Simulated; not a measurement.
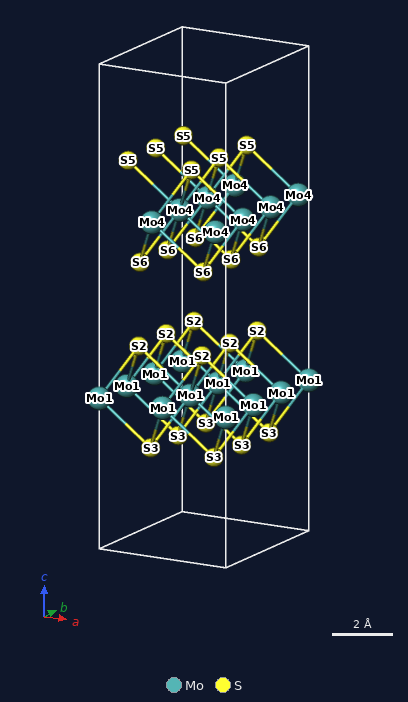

*The structure as given in the input (ball-and-stick view of the 2 × 3 repeat of the cell, with the vacuum cut short, seen slightly off an axis; atoms are numbered from 1 in the order of the input). An atom can appear more than once, as a periodic image.*

# Geometry relaxation of MoS$_{2}$ (part 1 of 2)

MoS$_{2}$ (slab, 6 atoms in the cell), computed with DFT PBE+D3(BJ), scalar-relativistic, plane waves, PAW, PAW set soft_1, no spin polarisation.

The input holds or restrains some coordinates. Forces given for the steps count only the free coordinates. Figures and captions count atoms from 1; the log counts them from 0 in places.

## The program's output
```
Engine: dft, aarch64-unknown-linux-gnu
Pseudopotentials: kind: paw
Pseudopotential: Mo, paw, valence charge 14, recommended cutoff 420 eV (normal), [file]
Pseudopotential: S, paw, valence charge 6, recommended cutoff 420 eV (normal), [file]
Functional definition: PBE
  parameter kappa = 0.804
  parameter beta = 0.06672455060314922
  exchange = pbe_x(kappa = kappa, mu = beta*pi^2/3)
  correlation = pbe_c(beta = beta)
Crystal: 6 atoms, lattice volume = 203.724 Å³
Basis set: ecut = 420 eV, 3957 PW (Γ), exchange–correlation on 48×48×324 points (8 copies of the dense FFT grid, shifted against one another)
Bands: 32, of which v1, the nominal top of the filled ones, is band 26 counted from 1 (25 counted from 0)
Symmetry: 1 space group operations
k-points: 74 of 144 (time reversal used)
Non-local potential: Mo, projectors of the file, l = 0: 3, l = 1: 2, l = 2: 2, l = 3: 1
Non-local potential: S, projectors of the file, l = 0: 2, l = 1: 2, l = 2: 1
PAW form: soft (Blöchl's): semilocal exchange-correlation on the pseudo side does not see the compensation charge
PAW one-centre angular grid: Mo, 590 points (default); XC on 64 Gauss nodes
PAW one-centre angular grid: S, 110 points (default); XC on 64 Gauss nodes
Initial density: superposition of atomic densities (neutral atoms: chi_scale 0, normalization atom)
Initial wavefunctions: pseudopotential atomic-orbital guess
Functional: x = pbe(κ = 0.804, μ = 0.2195149727645171), c = pbe(β = 0.06672455060314922)
SCF iter   1: F=—  HF=-13529.236463 eV  |F-HF|=—  |Δ(HF+E_count)|=         —  Δρ=6.56e-2  dr2=1.49e1  ethr=3.10e-3  p=0.000 e·Å  D=5.45e-7 V/Å  ΔV_dip=-0.00 eV  dr2_dipole=6.93e-9  V_vac-E_F(+/−)=5.43/5.43 eV  ⟨swp⟩=9.9  Hψ=14254  notcnv=0
efield: sawtooth ramp at fractional position 0.8654 (placed from the atoms, in the widest stretch of the axis that holds none; the zero of the levels goes with the place), width 0.0400; the density the first Hamiltonian is built on has a dipole p = 0.000 e·Å; the dipole correction subtracts the counter field D = 5.45e-7 V/Å, which shifts the + side's vacuum level by -0.00 eV against the − side's; the planar-averaged density in the ramp window peaks in size at 1.0e-6 e/Å³
preconditioner: auto → LDOS  [insulator: Δε(μ)=0.115 eV  Ē_g=8.314 eV  σ=0.100 eV  W_gap=0.57  n_scr=16 (ndim 8)  ℏωp=15.6 eV  f_vac=0.462  D(μ)=2.78/eV (n_scr^D=10)  ε∞_Penn≈4.5  β→1.0]
SCF iter   2: F=—  HF=-13527.071867 eV  |F-HF|=—  |Δ(HF+E_count)|=    2.16e0  Δρ=4.12e-2  dr2=4.05e0  ethr=3.10e-3  p=0.001 e·Å  D=6.51e-4 V/Å  ΔV_dip=-0.02 eV  dr2_dipole=1.94e-4  V_vac-E_F(+/−)=4.77/4.79 eV  ⟨swp⟩=3.7  Hψ=6767  notcnv=0  defer=83
SCF iter   3: F=—  HF=-13526.254570 eV  |F-HF|=—  |Δ(HF+E_count)|=   8.17e-1  Δρ=9.21e-3  dr2=2.51e-1  ethr=3.10e-3  p=0.000 e·Å  D=3.51e-4 V/Å  ΔV_dip=-0.01 eV  dr2_dipole=9.36e-6  V_vac-E_F(+/−)=5.15/5.15 eV  ⟨swp⟩=3.0  Hψ=5349  notcnv=0  defer=73
SCF iter   4: F=—  HF=-13526.200214 eV  |F-HF|=—  |Δ(HF+E_count)|=   5.44e-2  Δρ=9.86e-4  dr2=1.13e-3  ethr=4.82e-4  p=-0.000 e·Å  D=-1.47e-4 V/Å  ΔV_dip=0.00 eV  dr2_dipole=1.06e-6  V_vac-E_F(+/−)=5.12/5.11 eV  ⟨swp⟩=2.8  Hψ=5268  notcnv=0  defer=73
SCF iter   5: F=—  HF=-13526.201241 eV  |F-HF|=—  |Δ(HF+E_count)|=   1.03e-3  Δρ=2.45e-4  dr2=1.13e-4  ethr=2.18e-6  p=0.000 e·Å  D=1.69e-4 V/Å  ΔV_dip=-0.00 eV  dr2_dipole=1.61e-6  V_vac-E_F(+/−)=5.09/5.09 eV  ⟨swp⟩=2.5  Hψ=4538  notcnv=0  defer=73
SCF iter   6: F=—  HF=-13526.201217 eV  |F-HF|=—  |Δ(HF+E_count)|=   2.35e-5  Δρ=7.01e-5  dr2=1.37e-5  ethr=2.18e-7  p=-0.000 e·Å  D=-6.36e-5 V/Å  ΔV_dip=0.00 eV  dr2_dipole=1.24e-7  V_vac-E_F(+/−)=5.10/5.09 eV  ⟨swp⟩=3.1  Hψ=5036  notcnv=0  defer=73
SCF iter   7: F=—  HF=-13526.201219 eV  |F-HF|=—  |Δ(HF+E_count)|=   1.43e-6  Δρ=1.83e-5  dr2=8.74e-7  ethr=2.64e-8  p=0.000 e·Å  D=6.59e-6 V/Å  ΔV_dip=-0.00 eV  dr2_dipole=2.85e-8  V_vac-E_F(+/−)=5.09/5.09 eV  ⟨swp⟩=2.1  Hψ=4115  notcnv=0  defer=73
SCF iter   8: F=-13526.201219 eV  HF=-13526.201219 eV  |F-HF|=6.05e-9  |Δ(HF+E_count)|=   2.28e-7  Δρ=6.14e-6  dr2=8.94e-8  ethr=4.33e-10  p=-0.000 e·Å  D=-1.25e-7 V/Å  ΔV_dip=0.00 eV  dr2_dipole=8.01e-10  V_vac-E_F(+/−)=5.09/5.09 eV  ⟨swp⟩=12.9  Hψ=13862  notcnv=0
SCF 1 converged in 8 iterations: F = -13526.201219 eV  dr2 = 8.94e-8
  greatest PAW one-centre occupation: 0.999 electrons in one spin orbital (limit 2), on the Mo atom at site 0 (counted from 0), in its partial waves of l = 0
relax step   1: F+E_penalty+E_count = -13526.20121885 eV  Δ(F+E_penalty+E_count) = +0.000e0 eV  max|allowed force component| = 4.805e-2 eV/Å  Δτ_max = 0.0000 Å  (8 SCF iters, dr2 threshold 2.25e-7 eV, accepted)
Initial density: handed on by an earlier stage of this run
Initial wavefunctions: those handed on with the density
iter 1 solved again at ethr=5.72e-4 eV; its pass at ethr=3.10e-3 eV (dr2=2.97e-1 eV) is discarded
SCF iter   1: F=—  HF=-13526.267114 eV  |F-HF|=—  |Δ(HF+E_count)|=         —  Δρ=1.23e-2  dr2=2.96e-1  ethr=5.72e-4  p=-0.000 e·Å  D=-1.91e-6 V/Å  ΔV_dip=0.00 eV  dr2_dipole=2.80e-2  V_vac-E_F(+/−)=5.08/5.08 eV  ⟨swp⟩=1.2  Hψ=11740  notcnv=0  defer=69
efield: sawtooth ramp at fractional position 0.8654 (handed on by an earlier solve), width 0.0400; the density the first Hamiltonian is built on has a dipole p = -0.000 e·Å; the dipole correction subtracts the counter field D = -1.91e-6 V/Å, which shifts the + side's vacuum level by +0.00 eV against the − side's; the planar-averaged density in the ramp window peaks in size at 1.4e-6 e/Å³
preconditioner: auto → LDOS  [metal: Δε(μ)=0.012 eV  Ē_g=7.430 eV  σ=0.100 eV  W_gap=0.07  n_scr=16 (ndim 8)  ℏωp=15.6 eV  f_vac=0.478  D(μ)=2.98/eV (n_scr^D=12)  β→1.0]
SCF iter   2: F=—  HF=-13526.242337 eV  |F-HF|=—  |Δ(HF+E_count)|=   2.48e-2  Δρ=5.37e-3  dr2=1.18e-1  ethr=5.69e-4  p=0.001 e·Å  D=5.48e-4 V/Å  ΔV_dip=-0.01 eV  dr2_dipole=3.51e-3  V_vac-E_F(+/−)=5.09/5.10 eV  ⟨swp⟩=3.0  Hψ=4726  notcnv=0  defer=69
SCF iter   3: F=—  HF=-13526.210856 eV  |F-HF|=—  |Δ(HF+E_count)|=   3.15e-2  Δρ=1.80e-3  dr2=9.76e-3  ethr=2.27e-4  p=-0.002 e·Å  D=-1.42e-3 V/Å  ΔV_dip=0.03 eV  dr2_dipole=4.09e-4  V_vac-E_F(+/−)=5.13/5.10 eV  ⟨swp⟩=2.4  Hψ=4409  notcnv=0  defer=69
SCF iter   4: F=—  HF=-13526.207395 eV  |F-HF|=—  |Δ(HF+E_count)|=   3.46e-3  Δρ=2.32e-4  dr2=1.33e-4  ethr=1.88e-5  p=-0.000 e·Å  D=-1.51e-5 V/Å  ΔV_dip=0.00 eV  dr2_dipole=9.47e-6  V_vac-E_F(+/−)=5.10/5.10 eV  ⟨swp⟩=2.9  Hψ=4376  notcnv=0  defer=69
SCF iter   5: F=—  HF=-13526.207322 eV  |F-HF|=—  |Δ(HF+E_count)|=   7.22e-5  Δρ=6.02e-5  dr2=2.52e-5  ethr=2.56e-7  p=-0.000 e·Å  D=-7.64e-5 V/Å  ΔV_dip=0.00 eV  dr2_dipole=2.41e-6  V_vac-E_F(+/−)=5.10/5.10 eV  ⟨swp⟩=3.1  Hψ=5215  notcnv=0  defer=82
SCF iter   6: F=—  HF=-13526.207322 eV  |F-HF|=—  |Δ(HF+E_count)|=   6.42e-7  Δρ=1.55e-5  dr2=8.15e-7  ethr=4.84e-8  p=0.000 e·Å  D=5.11e-5 V/Å  ΔV_dip=-0.00 eV  dr2_dipole=1.71e-8  V_vac-E_F(+/−)=5.10/5.10 eV  ⟨swp⟩=2.1  Hψ=3161  notcnv=0  defer=82
SCF iter   7: F=-13526.207322 eV  HF=-13526.207322 eV  |F-HF|=3.67e-8  |Δ(HF+E_count)|=   4.66e-7  Δρ=4.07e-6  dr2=7.36e-8  ethr=2.77e-10  p=0.000 e·Å  D=9.70e-5 V/Å  ΔV_dip=-0.00 eV  dr2_dipole=3.19e-9  V_vac-E_F(+/−)=5.10/5.10 eV  ⟨swp⟩=12.4  Hψ=13448  notcnv=0
SCF 2 converged in 7 iterations: F = -13526.207322 eV  dr2 = 7.36e-8
  greatest PAW one-centre occupation: 0.999 electrons in one spin orbital (limit 2), on the Mo atom at site 3 (counted from 0), in its partial waves of l = 0
relax step   2: F+E_penalty+E_count = -13526.20732211 eV  Δ(F+E_penalty+E_count) = -6.103e-3 eV  max|allowed force component| = 1.238e-1 eV/Å  Δτ_max = 0.1950 Å  (7 SCF iters, dr2 threshold 1.44e-7 eV, accepted)
SCF iter   1: F=—  HF=-13526.208968 eV  |F-HF|=—  |Δ(HF+E_count)|=         —  Δρ=1.17e-3  dr2=2.26e-3  ethr=5.24e-5  p=0.000 e·Å  D=9.74e-5 V/Å  ΔV_dip=-0.00 eV  dr2_dipole=2.08e-5  V_vac-E_F(+/−)=5.10/5.10 eV  ⟨swp⟩=2.0  Hψ=5226  notcnv=0  defer=81
efield: sawtooth ramp at fractional position 0.8654 (handed on by an earlier solve), width 0.0400; the density the first Hamiltonian is built on has a dipole p = 0.000 e·Å; the dipole correction subtracts the counter field D = 9.74e-5 V/Å, which shifts the + side's vacuum level by -0.00 eV against the − side's; the planar-averaged density in the ramp window peaks in size at 8.5e-7 e/Å³
preconditioner: auto → LDOS  [metal: Δε(μ)=0.001 eV  Ē_g=7.423 eV  σ=0.100 eV  W_gap=0.01  n_scr=16 (ndim 8)  ℏωp=15.6 eV  f_vac=0.476  D(μ)=3.07/eV (n_scr^D=12)  β→1.0]
SCF iter   2: F=—  HF=-13526.208623 eV  |F-HF|=—  |Δ(HF+E_count)|=   3.46e-4  Δρ=4.97e-4  dr2=1.16e-3  ethr=4.35e-6  p=-0.000 e·Å  D=-1.29e-4 V/Å  ΔV_dip=0.00 eV  dr2_dipole=3.31e-5  V_vac-E_F(+/−)=5.10/5.09 eV  ⟨swp⟩=3.4  Hψ=5565  notcnv=0  defer=81
SCF iter   3: F=—  HF=-13526.208339 eV  |F-HF|=—  |Δ(HF+E_count)|=   2.84e-4  Δρ=1.49e-4  dr2=6.72e-5  ethr=2.23e-6  p=0.000 e·Å  D=7.89e-5 V/Å  ΔV_dip=-0.00 eV  dr2_dipole=1.31e-6  V_vac-E_F(+/−)=5.09/5.09 eV  ⟨swp⟩=2.0  Hψ=4076  notcnv=0  defer=81
SCF iter   4: F=—  HF=-13526.208281 eV  |F-HF|=—  |Δ(HF+E_count)|=   5.79e-5  Δρ=1.94e-5  dr2=1.97e-6  ethr=1.29e-7  p=0.000 e·Å  D=2.48e-5 V/Å  ΔV_dip=-0.00 eV  dr2_dipole=1.12e-7  V_vac-E_F(+/−)=5.09/5.10 eV  ⟨swp⟩=2.8  Hψ=4669  notcnv=0  defer=81
SCF iter   5: F=-13526.208280 eV  HF=-13526.208281 eV  |F-HF|=2.47e-7  |Δ(HF+E_count)|=   1.51e-7  Δρ=5.88e-6  dr2=3.06e-7  ethr=1.84e-9  p=0.000 e·Å  D=3.73e-5 V/Å  ΔV_dip=-0.00 eV  dr2_dipole=2.58e-8  V_vac-E_F(+/−)=5.09/5.09 eV  ⟨swp⟩=11.3  Hψ=12489  notcnv=0
SCF 3 converged in 5 iterations: F = -13526.208280 eV  dr2 = 3.06e-7
relax step   3: F+E_penalty+E_count = -13526.20828045 eV  Δ(F+E_penalty+E_count) = -9.583e-4 eV  max|allowed force component| = 3.024e-2 eV/Å  Δτ_max = 0.0204 Å  (5 SCF iters, dr2 threshold 9.58e-7 eV, accepted)
SCF iter   1: F=—  HF=-13526.208480 eV  |F-HF|=—  |Δ(HF+E_count)|=         —  Δρ=4.69e-4  dr2=3.83e-4  ethr=6.46e-6  p=0.000 e·Å  D=3.72e-5 V/Å  ΔV_dip=-0.00 eV  dr2_dipole=1.58e-5  V_vac-E_F(+/−)=5.09/5.10 eV  ⟨swp⟩=2.6  Hψ=5889  notcnv=0  defer=16
efield: sawtooth ramp at fractional position 0.8654 (handed on by an earlier solve), width 0.0400; the density the first Hamiltonian is built on has a dipole p = 0.000 e·Å; the dipole correction subtracts the counter field D = 3.72e-5 V/Å, which shifts the + side's vacuum level by -0.00 eV against the − side's; the planar-averaged density in the ramp window peaks in size at 9.6e-7 e/Å³
preconditioner: auto → LDOS  [metal: Δε(μ)=0.001 eV  Ē_g=7.427 eV  σ=0.100 eV  W_gap=0.01  n_scr=16 (ndim 8)  ℏωp=15.6 eV  f_vac=0.476  D(μ)=3.06/eV (n_scr^D=12)  β→1.0]
SCF iter   2: F=—  HF=-13526.208435 eV  |F-HF|=—  |Δ(HF+E_count)|=   4.50e-5  Δρ=2.03e-4  dr2=1.79e-4  ethr=7.37e-7  p=0.000 e·Å  D=2.80e-5 V/Å  ΔV_dip=-0.00 eV  dr2_dipole=6.89e-6  V_vac-E_F(+/−)=5.09/5.09 eV  ⟨swp⟩=2.4  Hψ=4986  notcnv=0  defer=16
SCF iter   3: F=—  HF=-13526.208391 eV  |F-HF|=—  |Δ(HF+E_count)|=   4.36e-5  Δρ=6.33e-5  dr2=1.13e-5  ethr=3.43e-7  p=-0.000 e·Å  D=-4.38e-5 V/Å  ΔV_dip=0.00 eV  dr2_dipole=2.37e-7  V_vac-E_F(+/−)=5.09/5.09 eV  ⟨swp⟩=2.2  Hψ=4084  notcnv=0  defer=16
SCF iter   4: F=—  HF=-13526.208363 eV  |F-HF|=—  |Δ(HF+E_count)|=   2.85e-5  Δρ=8.04e-6  dr2=3.16e-7  ethr=2.18e-8  p=0.000 e·Å  D=2.12e-6 V/Å  ΔV_dip=-0.00 eV  dr2_dipole=4.64e-8  V_vac-E_F(+/−)=5.09/5.09 eV  ⟨swp⟩=3.3  Hψ=4887  notcnv=0  defer=16
SCF iter   5: F=-13526.208363 eV  HF=-13526.208363 eV  |F-HF|=1.87e-8  |Δ(HF+E_count)|=   2.82e-8  Δρ=2.15e-6  dr2=3.61e-8  ethr=1.10e-10  p=-0.000 e·Å  D=-4.48e-6 V/Å  ΔV_dip=0.00 eV  dr2_dipole=7.56e-9  V_vac-E_F(+/−)=5.09/5.09 eV  ⟨swp⟩=10.9  Hψ=12847  notcnv=0
SCF 4 converged in 5 iterations: F = -13526.208363 eV  dr2 = 3.61e-8
relax step   4: F+E_penalty+E_count = -13526.20836257 eV  Δ(F+E_penalty+E_count) = -8.211e-5 eV  max|allowed force component| = 1.308e-3 eV/Å  Δτ_max = 0.0075 Å  (5 SCF iters, dr2 threshold 5.72e-8 eV, accepted)
iter 1 solved again at ethr=7.08e-11 eV; its pass at ethr=3.10e-3 eV (dr2=3.68e-8 eV) is discarded
SCF iter   1: F=—  HF=-13526.208392 eV  |F-HF|=—  |Δ(HF+E_count)|=         —  Δρ=2.12e-6  dr2=3.63e-8  ethr=7.08e-11  p=-0.000 e·Å  D=-4.48e-6 V/Å  ΔV_dip=0.00 eV  dr2_dipole=7.31e-9  V_vac-E_F(+/−)=5.09/5.09 eV  ⟨swp⟩=1.1  Hψ=6523  notcnv=0
efield: sawtooth ramp at fractional position 0.8654 (handed on by an earlier solve), width 0.0400; the density the first Hamiltonian is built on has a dipole p = -0.000 e·Å; the dipole correction subtracts the counter field D = -4.48e-6 V/Å, which shifts the + side's vacuum level by +0.00 eV against the − side's; the planar-averaged density in the ramp window peaks in size at 9.5e-7 e/Å³
SCF iter   2: F=-13526.208363 eV  HF=-13526.208363 eV  |F-HF|=1.65e-9  |Δ(HF+E_count)|=   2.90e-5  Δρ=1.36e-6  dr2=5.06e-9  ethr=1.73e-11  p=0.000 e·Å  D=2.68e-6 V/Å  ΔV_dip=-0.00 eV  dr2_dipole=9.36e-13  V_vac-E_F(+/−)=5.09/5.09 eV  ⟨swp⟩=4.2  Hψ=11352  notcnv=0
SCF 5 converged in 2 iterations: F = -13526.208363 eV  dr2 = 5.06e-9
relax step   5: F+E_penalty+E_count = -13526.20836260 eV  Δ(F+E_penalty+E_count) = -3.410e-8 eV  max|allowed force component| = 1.336e-3 eV/Å  Δτ_max = 0.0000 Å  (2 SCF iters, accepted)
SCF iter   1: F=—  HF=-13526.208424 eV  |F-HF|=—  |Δ(HF+E_count)|=         —  Δρ=2.92e-4  dr2=1.43e-4  ethr=2.89e-6  p=0.000 e·Å  D=2.62e-6 V/Å  ΔV_dip=-0.00 eV  dr2_dipole=5.16e-6  V_vac-E_F(+/−)=5.09/5.09 eV  ⟨swp⟩=2.0  Hψ=4937  notcnv=0
efield: sawtooth ramp at fractional position 0.8654 (handed on by an earlier solve), width 0.0400; the density the first Hamiltonian is built on has a dipole p = 0.000 e·Å; the dipole correction subtracts the counter field D = 2.62e-6 V/Å, which shifts the + side's vacuum level by -0.00 eV against the − side's; the planar-averaged density in the ramp window peaks in size at 1.0e-6 e/Å³
preconditioner: auto → LDOS  [metal: Δε(μ)=0.001 eV  Ē_g=7.428 eV  σ=0.100 eV  W_gap=0.01  n_scr=16 (ndim 8)  ℏωp=15.6 eV  f_vac=0.476  D(μ)=3.05/eV (n_scr^D=12)  β→1.0]
SCF iter   2: F=—  HF=-13526.208404 eV  |F-HF|=—  |Δ(HF+E_count)|=   2.00e-5  Δρ=1.24e-4  dr2=6.93e-5  ethr=2.75e-7  p=0.000 e·Å  D=3.39e-5 V/Å  ΔV_dip=-0.00 eV  dr2_dipole=2.24e-6  V_vac-E_F(+/−)=5.09/5.09 eV  ⟨swp⟩=3.4  Hψ=5599  notcnv=0
SCF iter   3: F=—  HF=-13526.208366 eV  |F-HF|=—  |Δ(HF+E_count)|=   3.81e-5  Δρ=3.84e-5  dr2=4.23e-6  ethr=1.33e-7  p=-0.000 e·Å  D=-1.99e-5 V/Å  ΔV_dip=0.00 eV  dr2_dipole=8.62e-8  V_vac-E_F(+/−)=5.09/5.09 eV  ⟨swp⟩=2.0  Hψ=4074  notcnv=0
SCF iter   4: F=—  HF=-13526.208367 eV  |F-HF|=—  |Δ(HF+E_count)|=   1.02e-6  Δρ=4.65e-6  dr2=9.97e-8  ethr=8.14e-9  p=0.000 e·Å  D=7.61e-7 V/Å  ΔV_dip=-0.00 eV  dr2_dipole=1.16e-8  V_vac-E_F(+/−)=5.09/5.09 eV  ⟨swp⟩=2.8  Hψ=4956  notcnv=0
SCF iter   5: F=—  HF=-13526.208367 eV  |F-HF|=—  |Δ(HF+E_count)|=   2.28e-8  Δρ=1.35e-6  dr2=1.44e-8  ethr=1.73e-11  p=-0.000 e·Å  D=-4.06e-6 V/Å  ΔV_dip=0.00 eV  dr2_dipole=2.14e-9  V_vac-E_F(+/−)=5.09/5.09 eV  ⟨swp⟩=10.6  Hψ=12976  notcnv=0
SCF iter   6: F=-13526.208367 eV  HF=-13526.208367 eV  |F-HF|=1.53e-9  |Δ(HF+E_count)|=   6.27e-9  Δρ=3.44e-7  dr2=3.38e-10  ethr=1.73e-11  p=-0.000 e·Å  D=-1.66e-6 V/Å  ΔV_dip=0.00 eV  dr2_dipole=4.97e-11  V_vac-E_F(+/−)=5.09/5.09 eV  ⟨swp⟩=5.0  Hψ=8853  notcnv=0
SCF 6 converged in 6 iterations: F = -13526.208367 eV  dr2 = 3.38e-10
relax step   6: F+E_penalty+E_count = -13526.20836720 eV  Δ(F+E_penalty+E_count) = -4.598e-6 eV  max|allowed force component| = 1.617e-4 eV/Å  Δτ_max = 0.0045 Å  (6 SCF iters, accepted)
```

Timing: a run of the PBE+D3(BJ) relaxation behind this (6 atoms in its input) needed 3.7 min of wall time on one thread of Arm Neoverse V2, with a peak memory of 0.64 GiB. The command was `dft run input.yaml --threads 1 --pin off --max-ram 3072MiB --backend cpu --events-out ev --progress --plain --runs-dir out`. The host was shared, and the program was a development build.
